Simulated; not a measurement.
# Stack of 1T-MgBr2 under 1T-PtSe2, shifted by two thirds of the diagonal in a perpendicular field

Wanted: the out-of-plane response of the stack of 1T-MgBr2 under 1T-PtSe2, shifted by two thirds of the diagonal. A positive field points along +c.

Method: plane-wave DFT, PBE-D3(BJ), built-in PAW.

## Step 1: The starting structure

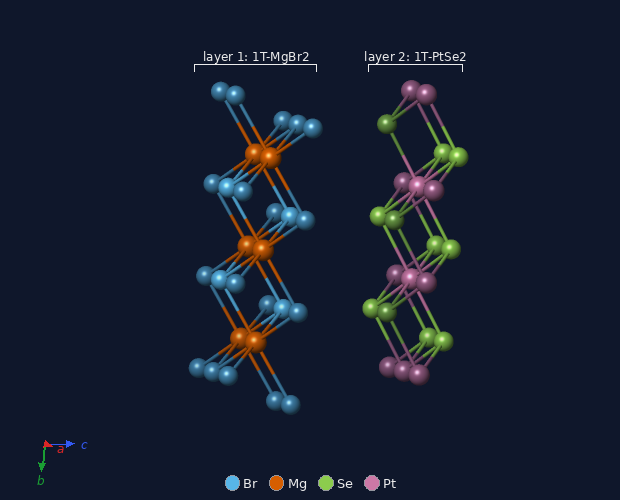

The starting structure, seen from the side, with the c axis across the page (bromine blue, magnesium orange, selenium green, platinum pink). 1×2×1 cells are drawn. Some periodic images of atoms are drawn too.

The cell holds 6 atoms: 2 Br, 1 Mg, 2 Se and 1 Pt. Its edges and angles: a = 3.815 Å, b = 3.815 Å, c = 46.794 Å, α = 90.0°, β = 90.0°, γ = 120.0°. Regions: layer 1: 1T-MgBr2, 3 atoms (2 Br and 1 Mg); layer 2: 1T-PtSe2, 3 atoms (2 Se and 1 Pt). Vacuum lies along c.

## Step 2: Relaxing the slab

The starting cell is a guess, so the in-plane lattice and the atoms are relaxed first, with the slab cut off from its images along the normal.

Input file input.yaml:

```yaml
crystal:
  lattice:
    - [3.815, 0.0, 0.0]
    - [-1.9075, 3.3038869154, 0.0]
    - [0.0, 0.0, 46.7939301591]
  atoms:
    - { symbol: Br, position: [0.6666666667, 0.3333333333, 0.4156521996] }
    - { symbol: Mg, position: [0.0, 0.0, 0.4421108915] }
    - { symbol: Br, position: [0.3333333333, 0.6666666667, 0.4685695835] }
    - { symbol: Se, position: [0.3333333333, 0.6666666667, 0.5358860065] }
    - { symbol: Pt, position: [0.6666666667, 0.3333333333, 0.5601169034] }
    - { symbol: Se, position: [0.0, 0.0, 0.5843478004] }
  periodic: [true, true, false]
kpoints:
  mp_grid: { grid: [12, 12, 1] }
hamiltonian:
  xc: pbe
  dispersion: d3bj
scf:
  occupations: { method: fermi_dirac, width: 0.05 }
  convergence: { dr2_threshold: 1.0e-09 }
relax:
  f_tol: 0.004
  max_steps: 90
  cell: {}
output:
  write_potential: true
  write_density: true
  volumetric_format: npy
```

Run with:

```console
dft run input.yaml --threads 4 --pin off --max-ram 8192MiB --backend cpu --events-out ev --progress --plain --runs-dir out
```

Numbers of over 12 decimals in the logs are rounded to 6 here.

Output:

```text
Warning: relax.cell: scf.convergence.dr2_threshold = 1e-9 eV is looser than the 1.87387136352e-10 eV advised for a relaxation that steers and ends on the stress (1e-10 eV for each atom of the cell: 6, times the square of relax.cell.stress_2d_tol = 0.05 N/m over 17.9 Å (the atoms' height at the walk's start and 5 Å past either face), 2.794e-2 GPa, over a crystal's default 0.05). What an SCF threshold leaves in a stress goes as its square root, and in the free energy as the threshold itself, and one threshold admits the most on a small cell: [figures from the program's tests cut] Set scf.convergence.dr2_threshold to 1.87387136352e-10 eV or tighter. [rest of the remark cut]
Engine: dft, x86_64-unknown-linux-gnu
Pseudopotentials: kind: paw
Pseudopotential: Br, paw, valence charge 7, recommended cutoff 420 eV (normal), Br.paw
Pseudopotential: Mg, paw, valence charge 10, recommended cutoff 420 eV (normal), Mg.paw
Pseudopotential: Se, paw, valence charge 16, recommended cutoff 420 eV (normal), Se.paw
Pseudopotential: Pt, paw, valence charge 18, recommended cutoff 420 eV (normal), Pt.paw
Functional definition: PBE
  parameter kappa = 0.804
  parameter beta = 0.066725
  exchange = pbe_x(kappa = kappa, mu = beta*pi^2/3)
  correlation = pbe_c(beta = beta)
Crystal: 6 atoms, lattice volume = 589.806 Å³
Basis set: ecut = 420 eV, 11509 PW (Γ), exchange–correlation on 54×54×640 points (8 copies of the dense FFT grid, shifted against one another)
Bands: 45, of which v1, the nominal top of the filled ones, is band 37 counted from 1 (36 counted from 0)
Symmetry: 6 space group operations
Space group: P3m1 (ITA 156), of the structure as read, at distance tolerance 8.4e-5 Å
k-points: 19 of 144 (time reversal used)
Non-local potential: Br, projectors of the file, l = 0: 2, l = 1: 2, l = 2: 2
Non-local potential: Mg, projectors of the file, l = 0: 3, l = 1: 2, l = 2: 1
Non-local potential: Se, projectors of the file, l = 0: 2, l = 1: 2, l = 2: 3, l = 3: 1
Non-local potential: Pt, projectors of the file, l = 0: 3, l = 1: 2, l = 2: 2, l = 3: 1
PAW form: soft (Blöchl's): semilocal exchange-correlation on the pseudo side does not see the compensation charge
PAW one-centre angular grid: Br, 110 points (default); XC on 64 Gauss nodes
PAW one-centre angular grid: Mg, 110 points (default); XC on 64 Gauss nodes
PAW one-centre angular grid: Se, 590 points (default); XC on 64 Gauss nodes
PAW one-centre angular grid: Pt, 590 points (default); XC on 64 Gauss nodes
Initial density: superposition of atomic densities (neutral atoms: chi_scale 0, normalization atom), corrected by the library's trained network
Initial wavefunctions: pseudopotential atomic-orbital guess
Functional: x = pbe(κ = 0.804, μ = 0.219515), c = pbe(β = 0.066725)
SCF iter   1: F=—  HF=-30957.721503 eV  |F-HF|=—  |Δ(HF+E_count)|=         —  Δρ=1.21e-3  dr2=1.41e-2  ethr=1.77e-3  ⟨swp⟩=17.6  Hψ=6192  notcnv=0  defer=19
preconditioner: auto → Resta (q_TF=auto, 1.930 Å⁻¹)  ε∞=1.8  [insulator: Δε(μ)=0.910 eV  Ē_g=10.572 eV  σ=0.050 eV  W_gap=1.00  n_scr=58 (ndim 8)  ℏωp=9.4 eV  f_vac=0.754  D(μ)=0.00/eV (n_scr^D=0)  ε∞_Penn≈1.8  vacuum switching on, ρ_ref=8.1e-3 e/Å³]
SCF iter   2: F=—  HF=-30957.722732 eV  |F-HF|=—  |Δ(HF+E_count)|=   1.23e-3  Δρ=7.69e-4  dr2=1.05e-2  ethr=1.90e-5  ⟨swp⟩=3.7  Hψ=2192  notcnv=0  defer=42
SCF iter   3: F=—  HF=-30957.722913 eV  |F-HF|=—  |Δ(HF+E_count)|=   1.81e-4  Δρ=5.28e-4  dr2=1.15e-2  ethr=1.42e-5  ⟨swp⟩=2.8  Hψ=1343  notcnv=0  defer=42
SCF iter   4: F=—  HF=-30957.721960 eV  |F-HF|=—  |Δ(HF+E_count)|=   9.53e-4  Δρ=1.86e-4  dr2=2.41e-4  ethr=1.42e-5  ⟨swp⟩=2.8  Hψ=1225  notcnv=0  defer=42
SCF iter   5: F=—  HF=-30957.722018 eV  |F-HF|=—  |Δ(HF+E_count)|=   5.83e-5  Δρ=9.16e-5  dr2=4.16e-5  ethr=3.26e-7  ⟨swp⟩=3.3  Hψ=1514  notcnv=0  defer=42
SCF iter   6: F=—  HF=-30957.722023 eV  |F-HF|=—  |Δ(HF+E_count)|=   4.74e-6  Δρ=2.51e-5  dr2=2.96e-6  ethr=5.63e-8  ⟨swp⟩=3.1  Hψ=1646  notcnv=0  defer=42
SCF iter   7: F=—  HF=-30957.722121 eV  |F-HF|=—  |Δ(HF+E_count)|=   9.88e-5  Δρ=1.08e-5  dr2=5.21e-7  ethr=4.01e-9  ⟨swp⟩=2.9  Hψ=1592  notcnv=0  defer=43
SCF iter   8: F=—  HF=-30957.722122 eV  |F-HF|=—  |Δ(HF+E_count)|=   7.60e-7  Δρ=2.10e-6  dr2=3.58e-8  ethr=7.04e-10  ⟨swp⟩=3.1  Hψ=1517  notcnv=0  defer=43
SCF iter   9: F=—  HF=-30957.722122 eV  |F-HF|=—  |Δ(HF+E_count)|=   5.59e-8  Δρ=8.51e-7  dr2=3.29e-9  ethr=4.83e-11  ⟨swp⟩=3.1  Hψ=1722  notcnv=0  defer=43
SCF iter  10: F=-30957.722122 eV  HF=-30957.722122 eV  |F-HF|=1.31e-9  |Δ(HF+E_count)|=   1.72e-8  Δρ=2.29e-7  dr2=5.27e-10  ethr=1.35e-12  ⟨swp⟩=12.8  Hψ=6660  notcnv=0
SCF 1 converged in 10 iterations: F = -30957.722122 eV  dr2 = 5.27e-10
  greatest PAW one-centre occupation: 1.000 electrons in one spin orbital (limit 2), on the Pt atom at site 4 (counted from 0), in its partial waves of l = 0
relax step   1: F+E_penalty+E_count = -30957.72212222 eV  Δ(F+E_penalty+E_count) = +0.000e0 eV  max|allowed force component| = 2.098e0 eV/Å  Δτ_max = 0.0000 Å  P = +6.728 N/m  Ω = 589.806 Å³  fix = [c, alpha, beta]  reactions: c +0.000 N/m  (10 SCF iters, accepted)
Crystal: 6 atoms, lattice volume = 592.913 Å³
Basis set: ecut = 420 eV, 11545 PW (Γ), exchange–correlation on 54×54×640 points (8 copies of the dense FFT grid, shifted against one another)
Initial density: handed on by an earlier stage of this run
Initial wavefunctions: those handed on with the density
iter 1 solved again at ethr=1.19e-4 eV; its pass at ethr=3.10e-3 eV (dr2=8.79e-2 eV) is discarded
SCF iter   1: F=—  HF=-30958.232052 eV  |F-HF|=—  |Δ(HF+E_count)|=         —  Δρ=3.26e-3  dr2=8.14e-2  ethr=1.19e-4  ⟨swp⟩=4.7  Hψ=4960  notcnv=0  defer=1
preconditioner: auto → Resta (q_TF=auto, 1.929 Å⁻¹)  ε∞=1.8  [insulator: Δε(μ)=0.970 eV  Ē_g=10.257 eV  σ=0.050 eV  W_gap=1.00  n_scr=58 (ndim 8)  ℏωp=9.4 eV  f_vac=0.747  D(μ)=0.00/eV (n_scr^D=0)  ε∞_Penn≈1.8  vacuum switching on, ρ_ref=7.6e-3 e/Å³]
SCF iter   2: F=—  HF=-30958.221606 eV  |F-HF|=—  |Δ(HF+E_count)|=   1.04e-2  Δρ=1.98e-3  dr2=6.34e-2  ethr=1.10e-4  ⟨swp⟩=4.9  Hψ=1909  notcnv=0  defer=5
SCF iter   3: F=—  HF=-30958.223240 eV  |F-HF|=—  |Δ(HF+E_count)|=   1.63e-3  Δρ=1.64e-3  dr2=9.55e-2  ethr=8.56e-5  ⟨swp⟩=3.9  Hψ=1591  notcnv=0  defer=34
SCF iter   4: F=—  HF=-30958.215735 eV  |F-HF|=—  |Δ(HF+E_count)|=   7.51e-3  Δρ=6.59e-4  dr2=4.46e-3  ethr=8.56e-5  ⟨swp⟩=3.0  Hψ=1238  notcnv=0  defer=35
SCF iter   5: F=—  HF=-30958.215434 eV  |F-HF|=—  |Δ(HF+E_count)|=   3.01e-4  Δρ=2.99e-4  dr2=4.26e-4  ethr=6.03e-6  ⟨swp⟩=2.8  Hψ=1265  notcnv=0  defer=35
[...]
SCF iter  10: F=—  HF=-30958.455837 eV  |F-HF|=—  |Δ(HF+E_count)|=   3.33e-8  Δρ=8.70e-7  dr2=4.89e-9  ethr=7.16e-11  ⟨swp⟩=3.1  Hψ=1522  notcnv=0  defer=34
SCF iter  11: F=—  HF=-30958.455837 eV  |F-HF|=—  |Δ(HF+E_count)|=   5.88e-9  Δρ=3.19e-7  dr2=1.83e-9  ethr=1.35e-12  ⟨swp⟩=12.4  Hψ=6389  notcnv=0
SCF iter  12: F=-30958.455837 eV  HF=-30958.455837 eV  |F-HF|=8.37e-11  |Δ(HF+E_count)|=  7.20e-10  Δρ=8.55e-8  dr2=1.46e-10  ethr=1.35e-12  ⟨swp⟩=10.4  Hψ=5105  notcnv=0
SCF 3 converged in 12 iterations: F = -30958.455837 eV  dr2 = 1.46e-10
relax step   3: F+E_penalty+E_count = -30958.45583731 eV  Δ(F+E_penalty+E_count) = -2.403e-1 eV  max|allowed force component| = 3.463e-1 eV/Å  Δτ_max = 0.1949 Å  P = -0.902 N/m  Ω = 590.249 Å³  energy of the carried Pulay correction = -1.444e-5 eV  fix = [c, alpha, beta]  reactions: c -0.000 N/m  (12 SCF iters, accepted)
[...]
relax step   4: F+E_penalty+E_count = -30958.58115287 eV  Δ(F+E_penalty+E_count) = -1.253e-1 eV  max|allowed force component| = 1.432e-1 eV/Å  Δτ_max = 0.1948 Å  P = -0.896 N/m  Ω = 579.316 Å³  energy of the carried Pulay correction = +3.454e-4 eV  fix = [c, alpha, beta]  reactions: c -0.000 N/m  (12 SCF iters, accepted)
[...]
relax step   5: F+E_penalty+E_count = -30958.63638792 eV  Δ(F+E_penalty+E_count) = -5.524e-2 eV  max|allowed force component| = 8.139e-2 eV/Å  Δτ_max = 0.1921 Å  P = +0.164 N/m  Ω = 569.493 Å³  energy of the carried Pulay correction = +6.744e-4 eV  fix = [c, alpha, beta]  reactions: c +0.000 N/m  (12 SCF iters, accepted)
[...]
relax step   6: F+E_penalty+E_count = -30958.63845846 eV  Δ(F+E_penalty+E_count) = -2.071e-3 eV  max|allowed force component| = 6.677e-2 eV/Å  Δτ_max = 0.0634 Å  P = -0.285 N/m  Ω = 569.433 Å³  energy of the carried Pulay correction = +6.764e-4 eV  fix = [c, alpha, beta]  reactions: c -0.000 N/m  (10 SCF iters, accepted)
[...]
relax step   7: F+E_penalty+E_count = -30958.63893199 eV  Δ(F+E_penalty+E_count) = -4.735e-4 eV  max|allowed force component| = 2.568e-3 eV/Å  Δτ_max = 0.0086 Å  P = +0.002 N/m  Ω = 568.620 Å³  energy of the carried Pulay correction = +7.039e-4 eV  fix = [c, alpha, beta]  reactions: c +0.000 N/m  (9 SCF iters, accepted)
Initial wavefunctions: pseudopotential atomic-orbital guess (no wavefunctions were taken with the density)
iter 1 solved again at ethr=2.46e-6 eV; its pass at ethr=3.10e-3 eV (dr2=1.82e-3 eV) is discarded
SCF iter   1: F=—  HF=-30958.638160 eV  |F-HF|=—  |Δ(HF+E_count)|=         —  Δρ=2.44e-5  dr2=5.50e-7  ethr=2.46e-6  ⟨swp⟩=5.1  Hψ=8975  notcnv=0
eigensolver tolerance schedule: the retry pair's looser diagonalisation over-reported the residual by 3308.82 of it (diagonalisation noise at an unbounded share of the residual, at the tolerance the schedule requests for it); recorded, not acted on — ethr = c·dr2/N_el stays at c = 1.0e-1
preconditioner: auto → Resta (q_TF=auto, 1.942 Å⁻¹)  ε∞=1.9  [insulator: Δε(μ)=1.413 eV  Ē_g=10.156 eV  σ=0.050 eV  W_gap=1.00  n_scr=46 (ndim 8)  ℏωp=9.6 eV  f_vac=0.726  D(μ)=0.00/eV (n_scr^D=0)  ε∞_Penn≈1.9  vacuum switching on, ρ_ref=7.5e-3 e/Å³]
SCF iter   2: F=—  HF=-30958.638246 eV  |F-HF|=—  |Δ(HF+E_count)|=   8.61e-5  Δρ=1.18e-5  dr2=1.33e-7  ethr=7.43e-10  ⟨swp⟩=5.1  Hψ=2844  notcnv=0
SCF iter   3: F=—  HF=-30958.638246 eV  |F-HF|=—  |Δ(HF+E_count)|=   1.48e-7  Δρ=2.76e-6  dr2=9.67e-8  ethr=1.79e-10  ⟨swp⟩=3.0  Hψ=1730  notcnv=0
SCF iter   4: F=—  HF=-30958.638246 eV  |F-HF|=—  |Δ(HF+E_count)|=   1.10e-8  Δρ=2.12e-6  dr2=1.78e-7  ethr=1.31e-10  ⟨swp⟩=2.9  Hψ=1304  notcnv=0
SCF iter   5: F=—  HF=-30958.638246 eV  |F-HF|=—  |Δ(HF+E_count)|=   1.04e-8  Δρ=1.08e-6  dr2=1.91e-8  ethr=1.31e-10  ⟨swp⟩=2.1  Hψ=1101  notcnv=0
SCF iter   6: F=—  HF=-30958.638246 eV  |F-HF|=—  |Δ(HF+E_count)|=   1.43e-9  Δρ=3.74e-7  dr2=1.97e-9  ethr=2.58e-11  ⟨swp⟩=2.1  Hψ=1259  notcnv=0
SCF iter   7: F=-30958.638246 eV  HF=-30958.638246 eV  |F-HF|=1.16e-10  |Δ(HF+E_count)|=  4.04e-10  Δρ=1.11e-7  dr2=3.79e-11  ethr=1.35e-12  ⟨swp⟩=16.5  Hψ=6251  notcnv=0
SCF 8 converged in 7 iterations: F = -30958.638246 eV  dr2 = 3.79e-11
relax step   8: F+E_penalty+E_count = -30958.63824639 eV  Δ(F+E_penalty+E_count) = +6.856e-4 eV  max|allowed force component| = 2.712e-3 eV/Å  Δτ_max = 0.0000 Å  P = +0.003 N/m  Ω = 568.620 Å³  fix = [c, alpha, beta]  reactions: c +0.000 N/m  stress off target by 2.97e-3 N/m on what of the cell is left free  SCF on the basis re-selected at this cell (its energy is not comparable with the rows above)  (7 SCF iters)
basis re-selected at this cell: Δ(F+E_penalty+E_count) = +6.856e-4 eV, ΔP = +0.001 N/m vs the last step (what re-selecting the basis moved, of the pressure what is left beyond the Pulay correction that the steps carried, after the strain that the cell walked since its last selection, with what the two solves' SCF thresholds leave and, on support functions, any second-order correction that the steps lacked; it is no m [...]
SCF converged after 7 iterations
Free energy (F): -30958.638246 eV
Harris-Foulkes:  -30958.638246 eV  (|F-HF|=1.16e-10)
Internal energy: -30958.638246 eV  (E = F + TS)
E sigma→0 (E₀):  -30958.638246 eV
Entropy (-TS):   -0.000000 eV (-0.000 meV/atom)
Fermi energy:    -4.931846 eV
--- Per-component energies (eV) ---
  E_band       = -2484.787767
  E_kinetic    = 1217.684604
  E_local      = -337328.867671  (includes V_loc(G=0)·N_el)
  E_nonlocal   = -754.625872
  E_hartree    = 167515.296157
  E_xc         = -1028.831920
  E_vxc        = -744.534295  (∫ρ·V_xc dr)
  E_paw        = -18063.835958  (= ΣΔE_a)
  E_vpaw       = 94.964938  (= ΣTr[D̂ρ^β])
  E_aug_tail   = -0.001011  (compensation charges beyond the density's cutoff)
  E_ewald      = 157486.209445
  E_disp       = -1.666020  (pairwise vdW)
  E_smearing   = -0.000000  (= −TS)
  E_closure    = 0.000000  (closes the sum)
  Σ components = -30958.638246   (vs F -30958.638246, Δ=0.00e0)
--- Forces (eV/Å), atoms counted from 1 ---
  atom   1  Br    -0.00000000     0.00000000    -0.00129943
  atom   2  Mg     0.00000000    -0.00000000     0.00021627
  atom   3  Br     0.00000000    -0.00000000     0.00090204
  atom   4  Se     0.00000000    -0.00000000    -0.00221005
  atom   5  Pt    -0.00000000     0.00000000    -0.00032187
  atom   6  Se    -0.00000000     0.00000000     0.00271166
  max |Σ_I F_I| component: 1.38e-6 eV/Å
--- 2D stress c σ (N/m, compression-positive) ---
        0.002967       0.000000      -0.000000
       -0.000000       0.002967       0.000000
       -0.000000       0.000000       0.000000
  P = ½ c Tr σ = 0.0030 N/m
--- Band table (eV; the first three rows and the last of 19) ---
  k-point 0: bands = [... 33 lower, -6.8330, -6.1635, -5.6990, -5.6990, -2.7116, -2.7116, -2.2767, -1.1483, ... 4 higher]
  k-point 1: bands = [... 33 lower, -7.0974, -6.0405, -5.7179, -5.6968, -3.1974, -2.8228, -1.9876, -0.8410, ... 4 higher]
  k-point 2: bands = [... 33 lower, -7.3646, -5.8608, -5.7716, -5.7619, -4.0090, -3.0226, -1.3921, -0.3197, ... 4 higher]
  k-point 18: bands = [... 33 lower, -8.1062, -7.8472, -6.6312, -6.6017, -3.8661, -3.8506, -0.9356, 0.2199, ... 4 higher]
  the weakly bound empty levels are not read free of the cell's end (no_gap_told)
--- Relaxed structure (7 steps of the walk, 7 accepted, 1 SCFs on fresh bases) ---
  F+E_penalty+E_count = -30958.63824639 eV   max|allowed force component| = 2.712e-3 eV/Å   (the final SCF, on the basis selected at the relaxed cell)
  cell:  # Å, volume = 568.6197 Å³
    - [3.745854, 0.0, 0]
    - [-1.872927, 3.244005, 0]
    - [0, 0, 46.7939301591]
  atoms:
    - { symbol: Br, position: [0.666667, 0.333333, 0.397822] }
    - { symbol: Mg, position: [-1.0265360244222735e-17, 0, 0.430804] }
    - { symbol: Br, position: [0.333333, 0.666667, 0.463759] }
    - { symbol: Se, position: [0.333333, 0.666667, 0.543640] }
    - { symbol: Pt, position: [0.666667, 0.333333, 0.571413] }
    - { symbol: Se, position: [1.3525424461664172e-17, 0, 0.599246] }
```

It took 5.9 min on 4 threads of AMD EPYC (Zen 3), shared host; peak memory 1.2 GiB.

The steps of the relaxation:

```tsv
step	energy less that of the first step (eV)	largest force component (eV/Å)	volume (Å³)
1	0.0000	2.0977	589.81
2	-0.4934	0.7462	592.91
3	-0.7337	0.3463	590.25
4	-0.8590	0.1432	579.32
5	-0.9143	0.0814	569.49
6	-0.9163	0.0668	569.43
7	-0.9168	0.0026	568.62
8*	-0.9161	0.0027	568.62
```

Relaxation steps marked * repeat the geometry before them on a plane-wave basis chosen anew for their cell, so energy and pressure can jump there.

The run keeps the 6 symmetry operations that it works with, so distortions that break them were not tested.

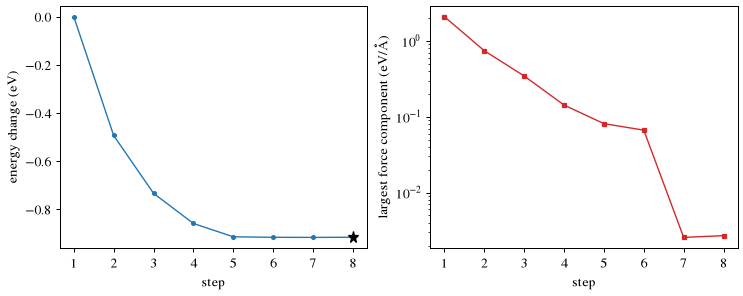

Energy and largest force along the relaxation. Stars mark steps on a basis chosen anew.

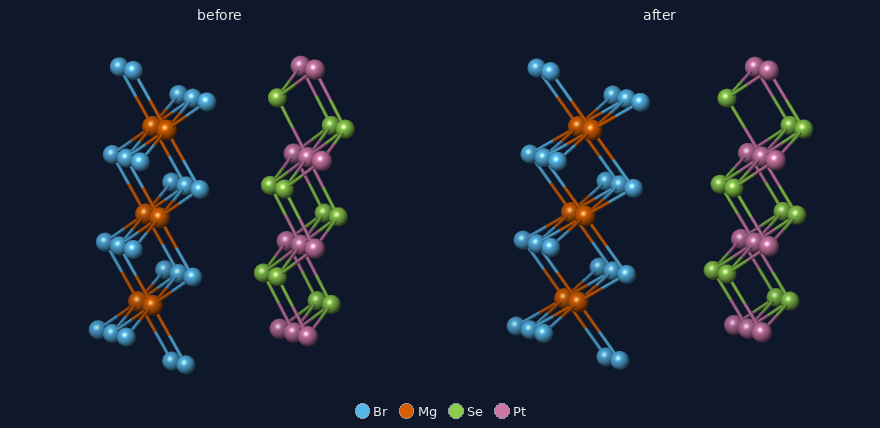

The structure before and after the relaxation, drawn at the same scale.

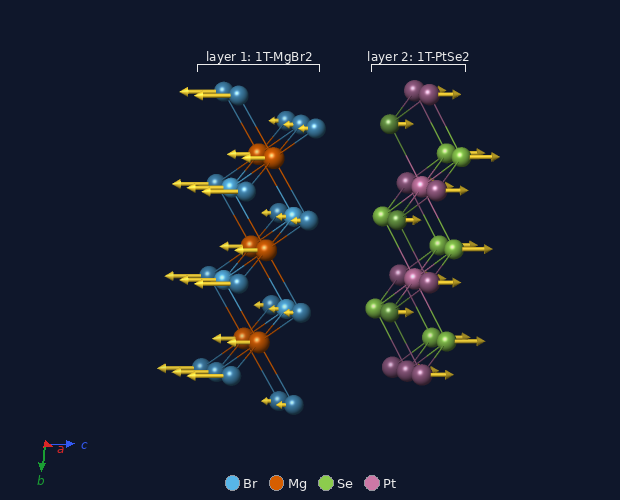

Displacements in the relaxation, exaggerated, measured against the changing cell; the longest in the cell stands for 0.83 Å. 1×2×1 cells are drawn. Some periodic images of atoms are drawn too.

```tsv
cell as run	before	after	change
a (Å)	3.815	3.746	-1.8 %
b (Å)	3.815	3.746	-1.8 %
```

The atoms that moved most (Å, along periodic axes as changes of fractional coordinates times the final cell, across vacuum about the mean position):

```tsv
atom	dx	dy	dz	length
Br1	0.000	0.000	-0.834	0.834
Se6	0.000	0.000	0.697	0.697
Mg2	0.000	0.000	-0.529	0.529
Pt5	0.000	0.000	0.529	0.529
Se4	0.000	0.000	0.363	0.363
Br3	0.000	0.000	-0.225	0.225
```

The relaxed structure:

```xyz
6
Lattice="3.7459 0.0000 0.0000 -1.8729 3.2440 0.0000 0.0000 0.0000 46.7939" Properties=species:S:1:pos:R:3
Br    1.8729    1.0813   18.6157
Mg    0.0000    0.0000   20.1590
Br    0.0000    2.1627   21.7011
Se    0.0000    2.1627   25.4391
Pt    1.8729    1.0813   26.7386
Se    0.0000    0.0000   28.0411
```

The lattice constant a goes from 3.815 to 3.746 Å.

(Part 1 of 2 ends here.)

[Logs are printed without paths, hosts, clocks, repeated set-up lines and the standing remarks that a program may print on its own settings, such as how far it seeks lower states.]

[Hosts, paths, dates, database ids (printed as entryN), source tags and the programs' standing remarks are cut or masked in the printed files.]

[Maps of the electrostatic potential energy from the program leave out the sawtooth potential of an applied field or a dipole correction, so their vacuum need not be flat; planar profiles and work functions include it.]
